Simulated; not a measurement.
# From PBE to G0W0: MoSSe/MoSSe (bilayer of trigonal-prismatic sheets)

Wanted: the gap of MoSSe/MoSSe (bilayer of trigonal-prismatic sheets) with a many-body correction, and the time that it takes.

Calculated with an electronic-structure code; PBE, then G0W0 on it, plane waves, PAW.

## (1) Starting point

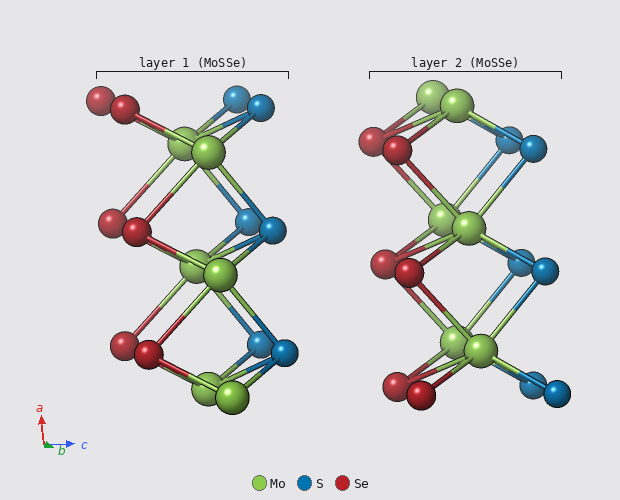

Start, viewed from the side, with the c axis across the page; molybdenum green, sulfur blue, selenium red. 3×2×1 cells are drawn.

The cell holds 6 atoms: 2 Mo, 2 S and 2 Se. Its edges and angles: a = 3.214 Å, b = 3.214 Å, c = 42.100 Å, α = 90.0°, β = 90.0°, γ = 120.0°. Regions: layer 1 (MoSSe), 3 atoms (1 Mo, 1 S and 1 Se); layer 2 (MoSSe), 3 atoms (1 Mo, 1 S and 1 Se). Vacuum lies along c.

The structure was relaxed with PBE-D3(BJ). The runs that relaxed it are not among those shown. The Coulomb interaction is cut off across the vacuum.

## (2) The PBE band structure

Levels along a band path and on the mesh show where this functional puts the band edges.

This step: DFT, PBE, plane waves, PAW; PAW set soft_1.

File input.yaml:

```yaml
crystal:
  lattice:
    - [3.2141759517, 0.0, 0.0]
    - [-1.6070879759, 2.7835580264, 0.0]
    - [0.0, 0.0, 42.1]
  atoms:
    - { symbol: Mo, position: [0.3333333333, 0.6666666667, 0.4283084347] }
    - { symbol: S, position: [0.6666666667, 0.3333333333, 0.4647256237] }
    - { symbol: Se, position: [0.6666666667, 0.3333333333, 0.3877092541] }
    - { symbol: Mo, position: [0.6666666667, 0.3333333333, 0.5758482621] }
    - { symbol: S, position: [0.3333333333, 0.6666666667, 0.6122907459] }
    - { symbol: Se, position: [0.3333333333, 0.6666666667, 0.5352628189] }
  periodic: [true, true, false]
kpoints:
  mp_grid: { grid: [9, 9, 1] }
  band_path:
    path:
      - [0, 0, 0]
      - [0.5, 0, 0]
      - [0.3333333333333, 0.3333333333333, 0]
      - [0, 0, 0]
    npoints: 10
hamiltonian:
  xc: pbe
  pseudopotentials: { kind: paw, paw: { folder: soft_1 } }
scf:
  occupations: { method: fermi_dirac, width: 0.02 }
  n_extra_bands: 6
output:
  eigenvalues: true
  write_density: true
  write_potential: true
  elf: true
  volumetric_format: npy
```

Command:

```sh
> dft run input.yaml --threads 4 --pin off --max-ram 17510MiB --backend cpu --events-out ev --progress --plain --runs-dir out
```

Numbers of over 12 decimals in the logs are rounded to 6 here.

Log:

```text
scf.n_extra_bands = 6 over 36 filled bands (N_el = 72.0): the run solves 42 bands
Engine: dft, x86_64-unknown-linux-gnu
Pseudopotentials: kind: paw
Pseudopotential: Mo, paw, valence charge 14, recommended cutoff 420 eV (normal), soft_1/Mo.paw
Pseudopotential: S, paw, valence charge 6, recommended cutoff 420 eV (normal), soft_1/S.paw
Pseudopotential: Se, paw, valence charge 16, recommended cutoff 420 eV (normal), soft_1/Se.paw
Functional definition: PBE
  parameter kappa = 0.804
  parameter beta = 0.066725
  exchange = pbe_x(kappa = kappa, mu = beta*pi^2/3)
  correlation = pbe_c(beta = beta)
Crystal: 6 atoms, lattice volume = 376.662 Å³
Basis set: ecut = 420 eV, 7473 PW (Γ)
Bands: 42, of which v1, the nominal top of the filled ones, is band 36 counted from 1 (35 counted from 0)
Symmetry: 6 space group operations
Space group: P3m1 (ITA 156), of the structure as read, at distance tolerance 7.2e-5 Å
k-points: 12 of 81 (time reversal used)
Non-local potential: Mo, projectors of the file, l = 0: 3, l = 1: 2, l = 2: 2, l = 3: 1
Non-local potential: S, projectors of the file, l = 0: 2, l = 1: 2, l = 2: 1
Non-local potential: Se, projectors of the file, l = 0: 2, l = 1: 2, l = 2: 3, l = 3: 1
PAW form: soft (Blöchl's): semilocal exchange-correlation on the pseudo side does not see the compensation charge
PAW one-centre angular grid: Mo, 590 points (default); XC on 64 Gauss nodes
PAW one-centre angular grid: S, 110 points (default); XC on 64 Gauss nodes
PAW one-centre angular grid: Se, 590 points (default); XC on 64 Gauss nodes
Initial density: superposition of atomic densities (neutral atoms: chi_scale 0, normalization atom)
Initial wavefunctions: pseudopotential atomic-orbital guess
Functional: x = pbe(κ = 0.804, μ = 0.219515), c = pbe(β = 0.066725)
SCF iter   1: F=—  HF=-22661.420186 eV  |F-HF|=—  |Δ(HF+E_count)|=         —  Δρ=4.30e-2  dr2=1.09e1  ethr=3.10e-3  ⟨swp⟩=15.8  Hψ=3330  notcnv=0
preconditioner: auto → Resta (q_TF=auto, 2.071 Å⁻¹)  ε∞=2.9  [insulator: Δε(μ)=1.226 eV  Ē_g=8.349 eV  σ=0.020 eV  W_gap=1.00  n_scr=26 (ndim 8)  ℏωp=11.5 eV  f_vac=0.687  D(μ)=0.00/eV (n_scr^D=0)  ε∞_Penn≈2.9  vacuum switching on, ρ_ref=5.1e-3 e/Å³]
SCF iter   2: F=—  HF=-22660.088114 eV  |F-HF|=—  |Δ(HF+E_count)|=    1.33e0  Δρ=2.63e-2  dr2=8.81e0  ethr=3.10e-3  ⟨swp⟩=4.9  Hψ=1421  notcnv=0  defer=18
preconditioner: auto → LDOS  [insulator: Δε(μ)=0.080 eV  Ē_g=7.271 eV  σ=0.020 eV  W_gap=0.67  n_scr=26 (ndim 8)  ℏωp=11.5 eV  f_vac=0.688  D(μ)=1.08/eV (n_scr^D=8)  ε∞_Penn≈3.5  β→1.0]
SCF iter   3: F=—  HF=-22659.371574 eV  |F-HF|=—  |Δ(HF+E_count)|=   7.17e-1  Δρ=1.30e-2  dr2=2.93e0  ethr=3.10e-3  ⟨swp⟩=4.8  Hψ=1152  notcnv=0  defer=15
SCF iter   4: F=—  HF=-22659.105849 eV  |F-HF|=—  |Δ(HF+E_count)|=   2.66e-1  Δρ=6.45e-3  dr2=1.14e0  ethr=3.10e-3  ⟨swp⟩=4.1  Hψ=985  notcnv=0  defer=14
SCF iter   5: F=—  HF=-22658.999183 eV  |F-HF|=—  |Δ(HF+E_count)|=   1.07e-1  Δρ=2.97e-3  dr2=1.16e-1  ethr=1.58e-3  ⟨swp⟩=4.1  Hψ=936  notcnv=0  defer=15
SCF iter   6: F=—  HF=-22658.999976 eV  |F-HF|=—  |Δ(HF+E_count)|=   7.93e-4  Δρ=1.84e-3  dr2=8.82e-2  ethr=1.61e-4  ⟨swp⟩=4.2  Hψ=928  notcnv=0  defer=16
SCF iter   7: F=—  HF=-22658.992416 eV  |F-HF|=—  |Δ(HF+E_count)|=   7.56e-3  Δρ=5.18e-4  dr2=5.76e-3  ethr=1.22e-4  ⟨swp⟩=2.8  Hψ=673  notcnv=0  defer=16
SCF iter   8: F=—  HF=-22658.992528 eV  |F-HF|=—  |Δ(HF+E_count)|=   1.12e-4  Δρ=2.50e-4  dr2=2.58e-4  ethr=8.01e-6  ⟨swp⟩=3.6  Hψ=1010  notcnv=0  defer=15
SCF iter   9: F=—  HF=-22658.992601 eV  |F-HF|=—  |Δ(HF+E_count)|=   7.31e-5  Δρ=1.69e-4  dr2=3.65e-4  ethr=3.58e-7  ⟨swp⟩=3.0  Hψ=1094  notcnv=0  defer=15
SCF iter  10: F=—  HF=-22658.992584 eV  |F-HF|=—  |Δ(HF+E_count)|=   1.75e-5  Δρ=7.44e-5  dr2=8.28e-5  ethr=3.58e-7  ⟨swp⟩=2.8  Hψ=795  notcnv=0  defer=15
SCF iter  11: F=—  HF=-22658.992571 eV  |F-HF|=—  |Δ(HF+E_count)|=   1.30e-5  Δρ=1.89e-5  dr2=1.95e-6  ethr=1.15e-7  ⟨swp⟩=2.9  Hψ=813  notcnv=0  defer=15
SCF iter  12: F=—  HF=-22658.992571 eV  |F-HF|=—  |Δ(HF+E_count)|=   2.34e-7  Δρ=6.06e-6  dr2=1.32e-7  ethr=2.71e-9  ⟨swp⟩=3.7  Hψ=1065  notcnv=0  defer=15
SCF iter  13: F=—  HF=-22658.992571 eV  |F-HF|=—  |Δ(HF+E_count)|=   7.70e-8  Δρ=2.72e-6  dr2=1.63e-7  ethr=1.39e-10  ⟨swp⟩=17.0  Hψ=2051  notcnv=0
SCF iter  14: F=—  HF=-22658.992571 eV  |F-HF|=—  |Δ(HF+E_count)|=  1.86e-10  Δρ=1.93e-6  dr2=1.08e-7  ethr=1.83e-10  ⟨swp⟩=2.7  Hψ=669  notcnv=0
SCF iter  15: F=-22658.992571 eV  HF=-22658.992571 eV  |F-HF|=1.46e-8  |Δ(HF+E_count)|=   9.16e-9  Δρ=1.08e-6  dr2=1.63e-8  ethr=1.39e-10  ⟨swp⟩=2.9  Hψ=940  notcnv=0
SCF 1 converged in 15 iterations: F = -22658.992571 eV  dr2 = 1.63e-8
  greatest PAW one-centre occupation: 1.000 electrons in one spin orbital (limit 2), on the Se atom at site 5 (counted from 0), in its partial waves of l = 2
NSCF: frozen V_eff on 31 k-points
WARN: The output density's exchange-correlation potential varies sharply where the density is thin. Do not read a vacuum level from v_tot or v_xc, or from such a field of the output density. On a cell that repeats whose density bears no net charge and no dipole along the vacuum's axis use v_es (v_loc + v_h of the components); under efield.dipole_correction with no amplitude use v_es + v_field, which holds any externa [...]
SCF converged after 15 iterations
Free energy (F): -22658.992571 eV
Harris-Foulkes:  -22658.992571 eV  (|F-HF|=1.46e-8)
Internal energy: -22658.992571 eV  (E = F + TS)
E sigma→0 (E₀):  -22658.992571 eV
Fermi energy:    -4.709734 eV
--- Per-component energies (eV) ---
  E_band       = -2194.196051
  E_kinetic    = 1279.732116
  E_local      = -357213.883541  (includes V_loc(G=0)·N_el)
  E_nonlocal   = -343.194281
  E_hartree    = 177792.495396
  E_xc         = -702.109488
  E_vxc        = -787.895059  (∫ρ·V_xc dr)
  E_paw        = -11900.362867  (= ΣΔE_a)
  E_vpaw       = -713.942283  (= ΣTr[D̂ρ^β])
  E_aug_tail   = -0.000641  (compensation charges beyond the density's cutoff)
  E_ewald      = 168428.330734
  E_smearing   = -0.000000  (= −TS)
  E_closure    = -0.000000  (closes the sum)
  Σ components = -22658.992571   (vs F -22658.992571, Δ=0.00e0)
--- Band table (eV; the first three rows and the last of 12) ---
  k-point 0: bands = [... 32 lower, -6.4422, -6.4422, -5.7636, -5.1388, -3.0794, -3.0794, -2.7202, -2.7202, ... 2 higher]
  k-point 1: bands = [... 32 lower, -6.6693, -6.4800, -5.7595, -5.3573, -3.3961, -3.1960, -3.0531, -2.7163, ... 2 higher]
  k-point 2: bands = [... 32 lower, -6.7752, -6.7067, -6.3549, -5.8543, -3.9840, -3.4712, -3.3850, -2.8816, ... 2 higher]
  k-point 11: bands = [... 32 lower, -7.9258, -7.4354, -5.9520, -5.3112, -4.2611, -3.6187, -3.2704, -2.5695, ... 2 higher]
```

The job ended after 11 s (4 threads of Intel Xeon Platinum 8375C at 2.90GHz (Ice Lake), shared host; peak memory 0.89 GiB).

In the SCF lines HF is the Harris–Foulkes energy and dr2 the Hartree energy of the density residual, in eV; the loop may stop once dr2 is under the threshold and the program's other checks hold. Hψ counts applications of the Hamiltonian.

Numbers from this step:

```yaml
filled_bands: 36
gap: 0.8709 eV
valence_top_at: Γ
conduction_bottom_at: k = (0.167, 0.167, 0.000)
least_direct_gap: 1.050 eV
cell_height: 42.1 Å
thickness_between_outer_atoms: 9.455 Å
ionisation_potential_top_face: 5.840 eV
electron_affinity_top_face: 4.969 eV
```

Over mesh and path the gap is 0.871 eV, from k = Γ to k = (0.167, 0.167, 0.000). The least direct gap found is 1.050 eV, at k = (0.333, 0.333, 0.000). On the 9×9×1 mesh alone the same run gives 0.878 eV, so that mesh misses an edge of PBE: 0.878 − 0.871 = +0.007 eV. The program's warnings for this run: xc potential rough in thin density.

Electronic bands along the path, in eV, zero at the top of the highest nominally filled band:

```tsv
point	band 33	band 34	band 35	band 36	band 37	band 38	band 39	band 40
Γ	-1.30	-1.30	-0.62	0.00	2.06	2.06	2.42	2.42
M	-1.50	-1.47	-0.85	-0.81	1.39	1.77	2.03	2.46
K	-2.79	-2.30	-0.81	-0.17	0.88	1.52	1.87	2.57
Γ	-1.30	-1.30	-0.62	0.00	2.06	2.06	2.42	2.42
```

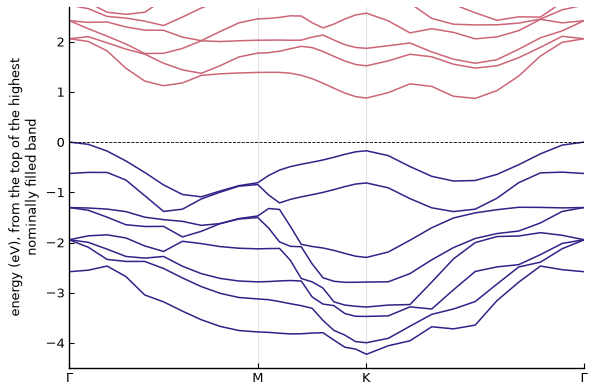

Electronic bands along the path; lines of filled and empty bands in two colours.

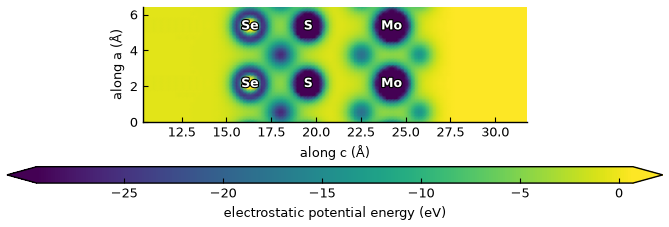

Electrostatic potential energy in the ca plane at fractional y = 0.333, with atoms of S and Se and Mo within 0.2 Å of it. With pseudopotentials it is smooth inside the atoms' cores, unlike the true potential. The far vacuum is left out of the map.

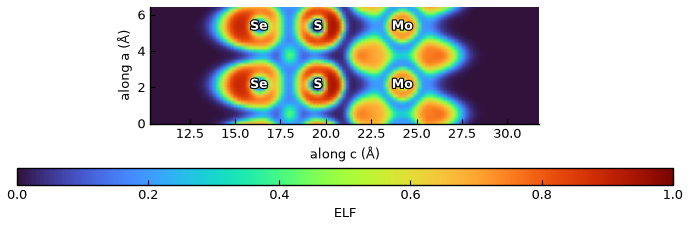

ELF in the ca plane at fractional y = 0.333, with atoms of S and Se and Mo within 0.2 Å of it. It is the smooth field of the valence electrons, not physical close to the nuclei. The far vacuum is left out of the map.

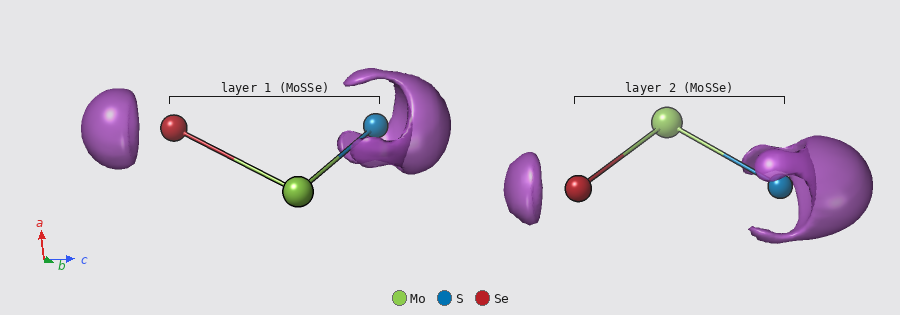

Surface of ELF = 0.85.

## (3) One-shot GW

G0W0 replaces the xc potential by a self-energy built once from the orbitals of the start. Levels are corrected in the window of bands that the input names, at points of the mesh.

This step: G0W0 on PBE, plane waves, PAW; PAW set soft_1.

input.yaml, the sections that differ from step 2:

```yaml
kpoints:
  mp_grid: { grid: [6, 6, 1] }
scf:
  occupations: { method: fixed }
  convergence: { dr2_threshold: 1.0e-10 }
gw:
  n_empty_bands: 555
  ecut_chi: 75.0
  qp_bands: [v2, c2]
  qp_kpoints: band_edges
  screening: { model: contour_deformation }
# crystal, hamiltonian: as in step 2
# output: removed
```

Log:

```text
[...]
Crystal: 6 atoms, lattice volume = 376.662 Å³
Basis set: ecut = 420 eV, 7473 PW (Γ)
Bands: 44, of which v1, the nominal top of the filled ones, is band 36 counted from 1 (35 counted from 0)
Symmetry: 6 space group operations
[...]
k-points: 7 of 36 (time reversal used)
[...]
SCF iter   1: F=—  HF=-22661.414430 eV  |F-HF|=—  |Δ(HF+E_count)|=         —  Δρ=4.30e-2  dr2=1.09e1  ethr=3.10e-3  ⟨swp⟩=7.0  Hψ=1485  notcnv=0  defer=36
[...]
SCF iter  17: F=-22658.991996 eV  HF=-22658.991996 eV  |F-HF|=0.00e0  |Δ(HF+E_count)|=  6.55e-11  Δρ=6.30e-8  dr2=6.92e-11  ethr=1.00e-12  ⟨swp⟩=18.6  Hψ=1596  notcnv=0
SCF 1 converged in 17 iterations: F = -22658.991996 eV  dr2 = 6.92e-11
[...]
NSCF: frozen V_eff on 7 k-points
WARN: eigensolver did not converge (k=2): 2 band(s) unlocked after 6 eigensolves, warm-restarted (20 sweeps on the last) at ethr=1.03e-11 eV (storage-precision floor; scheduled 1.00e-12 eV) (lowest unlocked band 594, counted from 0; max residual 5.48e-5 eV among the unlocked bands, 5.48e-5 eV over every band; other slots of this pass that fall short are told together in one closing line; warning suppressed until the next SCF loop or pass starts)
G₀W₀ screening: q 1/7
[... further progress lines ...]
SCF converged after 17 iterations
Free energy (F): -22658.991996 eV
[...]
Internal energy: -22658.991996 eV  (E = F + TS)
E sigma→0 (E₀):  -22658.991996 eV
Fermi energy:    -5.139091 eV
[...]
--- Band table (eV; the first three rows and the last of 7) ---
  k-point 0: bands = [... 32 lower, -6.4427, -6.4427, -5.7633, -5.1391, -3.0772, -3.0772, -2.7168, -2.7168, ... 4 higher]
  k-point 1: bands = [... 32 lower, -6.8160, -6.5513, -5.9857, -5.5873, -3.7660, -3.3193, -3.2482, -2.8881, ... 4 higher]
  k-point 2: bands = [... 32 lower, -6.9748, -6.7812, -6.3354, -6.2313, -3.8647, -3.7487, -3.1733, -3.1028, ... 4 higher]
  k-point 6: bands = [... 32 lower, -7.9248, -7.4358, -5.9483, -5.3105, -4.2590, -3.6195, -3.2684, -2.5659, ... 4 higher]
--- G₀W₀: contour deformation, 7 samples at zero and on the imaginary axis and 1 off it, 36 q-points, 555 empty bands' worth ---
  eigenvalues of the whole cell's RPA ε∞ on this k-mesh (on a slab, of 1 + 4πα/V) = 1.2518, 5.5294, 5.5294; static W/v taken at q = 0 is 0.340976
  band pass: the eigensolver left bands unlocked in 1 slot; of largest residual, k=2: 1 band unlocked, the lowest band 595 (counted from 1), max residual 5.48e-5 eV over all its bands; `*` marks the rows of those k-points, and any row can be off: every row's sums read bands of every k-point
  gw.qp_kpoints: band_edges: 7 of 7 stored k-points solved, in 1 pass; an edge of the gap read off the rows below is read off those points alone
    ik  band        ε_KS         Σx   Σc(E_QP)       V_xc       Z   E_QP_lin       E_QP  E_QP is
     0    35     -5.7633   -18.4110     1.2275   -17.1228  0.7235    -5.8240    -5.8239  root
     0    36     -5.1391   -19.2076     0.7687   -18.4966  0.7256    -5.0814    -5.0813  root
     0    37     -3.0772   -13.8656    -4.0220   -18.4980  0.7214    -2.4550    -2.4668  root
     0    38     -3.0772   -13.8656    -4.0220   -18.4980  0.7214    -2.4550    -2.4668  root
     1    35     -5.9857   -18.6666     1.4448   -17.1253  0.7296    -6.0824    -6.0821  root
     1    36     -5.5873   -19.0997     1.1394   -17.9819  0.7176    -5.5657    -5.5657  root
     1    37     -3.7660   -13.4647    -3.7470   -17.7494  0.7305    -3.2197    -3.2283  root
     1    38     -3.3193   -14.0028    -4.0501   -18.6646  0.7291    -2.6968    -2.7076  root
     2    35     -6.3354   -19.2621     1.7937   -17.3564  0.7246    -6.4477    -6.4474  root *
     2    36     -6.2313   -18.6926     1.4193   -17.2420  0.7121    -6.2627    -6.2626  root *
     2    37     -3.8647   -14.1776    -3.9965   -18.7657  0.7214    -3.2622    -3.2731  root *
     2    38     -3.7487   -15.3637    -4.0126   -20.0358  0.7154    -3.0753    -3.0892  root *
     3    35     -5.9844   -18.4984     1.7933   -16.5104  0.7343    -6.1801    -6.1792  root
     3    36     -5.9480   -17.9465     1.3445   -16.4766  0.7257    -6.0738    -6.0734  root
     3    37     -3.7465   -16.6218    -4.3880   -21.7813  0.7067    -2.9543    -2.9750  root
     3    38     -3.3635   -15.3795    -4.5561   -20.6085  0.7026    -2.6703    -2.6905  root
     4    35     -6.4738   -18.7005     1.9323   -16.5825  0.7255    -6.6605    -6.6595  root
     4    36     -5.9033   -19.3790     1.4574   -17.9098  0.7163    -5.9150    -5.9150  root
     4    37     -4.2651   -13.6140    -3.5774   -17.7165  0.7327    -3.7331    -3.7400  root
     4    38     -3.6622   -13.8895    -3.9140   -18.4110  0.7329    -3.0448    -3.0546  root
     5    35     -6.3307   -19.0171     1.0450   -17.9960  0.7228    -6.3068    -6.3068  root
     5    36     -5.6956   -18.9969     1.0236   -18.0013  0.7218    -5.6676    -5.6676  root
     5    37     -3.8873   -15.1061    -3.9023   -19.6322  0.7179    -3.2516    -3.2635  root
     5    38     -3.3359   -15.5927    -4.4037   -20.6842  0.7066    -2.6307    -2.6482  root
     6    35     -5.9483   -19.0676     0.5515   -18.6193  0.7231    -5.8453    -5.8450  root
     6    36     -5.3105   -19.0386     0.5263   -18.6215  0.7231    -5.2015    -5.2013  root
     6    37     -4.2590   -16.0327    -3.7548   -20.4645  0.7179    -3.5692    -3.5820  root
     6    38     -3.6195   -16.0306    -3.7641   -20.4767  0.7171    -2.9247    -2.9374  root
```

Elapsed: 9 min, on 4 threads; peak memory 7 GiB; 32 min of CPU time.

Numbers from this step:

- bands summed: 591
- plane waves in the screening matrix: 539
- q-points in the mesh: 36
- G0W0 gap over the corrected points: 1.341 eV
- k of the valence top: 0, 0, 0
- k of the conduction bottom: 0.1667, 0.1667, 0
- starting gap on the mesh: 0.8740 eV
- Z at the valence top: 0.7256
- Z at the conduction bottom: 0.7327
- least direct G0W0 gap over the corrected points: 1.619 eV

Over all 7 irreducible mesh points the G0W0 gap is 1.341 eV, from k = Γ to k = (0.167, 0.167, 0.000). The PBE gap of this run on the mesh is 0.874 eV. The two states that bound the G0W0 gap lie that far apart at the start, so the correction of the gap is 1.341 − 0.874 = +0.467 eV. The start of this run differs from the step before in mesh (9×9×1 and 6×6×1). The program's warnings for this run: eigensolver not converged; metallic iterate.

Labels follow the order of the start: v1 is the top filled band, c1 the lowest empty one; levels that stay degenerate share a row, the window can cut a multiplet, doubted levels are not marked in this list, bands outside the window were not corrected, and the list may be a part of the corrected levels. Levels before and after the correction, in eV, zero at the valence-band top of each column:

```tsv
	conduction bottom	valence top
Kohn-Sham	0.87	0.00
G0W0	1.34	0.00
```

```tsv
	level	occupation	energy (eV)
Kohn-Sham	Γ v2	2	-0.624
Kohn-Sham	Γ v1	2	0.000
Kohn-Sham	Γ c1-c2	0	2.062
Kohn-Sham	(0.167 0.167 0) v2	2	-1.335
Kohn-Sham	(0.167 0.167 0) v1	2	-0.764
Kohn-Sham	(0.167 0.167 0) c1	0	0.874
Kohn-Sham	(0.167 0.167 0) c2	0	1.477
G0W0	Γ v2	2	-0.743
G0W0	Γ v1	2	0.000
G0W0	Γ c1-c2	0	2.615
G0W0	(0.167 0.167 0) v2	2	-1.578
G0W0	(0.167 0.167 0) v1	2	-0.834
G0W0	(0.167 0.167 0) c1	0	1.341
G0W0	(0.167 0.167 0) c2	0	2.027
```

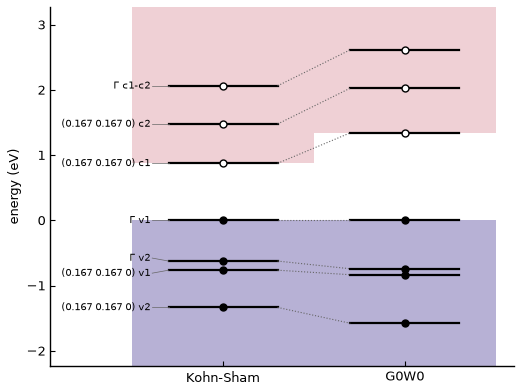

Levels before and after the correction. Shaded: valence and conduction bands. Filled marks are occupied levels, open marks empty ones.

The parts of the quasiparticle energy for the two states that bound the G0W0 gap, in eV on the run's own scale (QP = start + Σx + Σc − Vxc, with Σc at the quasiparticle energy):

```tsv
edge	k	band	start	Σx	Σc	Vxc	Z	QP
valence top	Γ	36	−5.139	−19.208	0.769	−18.497	0.726	−5.081
conduction bottom	(0.167, 0.167, 0.000)	37	−4.265	−13.614	−3.577	−17.716	0.733	−3.740
```

(Part 1 of 2 ends here.)

[Paths, hosts, dates, memory and timing lines, banners, echoed tables and standing remarks are left out of the program output.]

[Logs are printed without paths, hosts, clocks, repeated set-up lines and the standing remarks that a program may print on its own settings, such as how far it seeks lower states.]

[Runs of the session that timed out or met a known fault of the program may be left out.]

[Cells called generated may have been cut or substituted from an entry of the Crystallography Open Database or the Materials Project.]

[Hosts, paths, dates, database ids (printed as entryN), source tags and the programs' standing remarks are cut or masked in the printed files.]
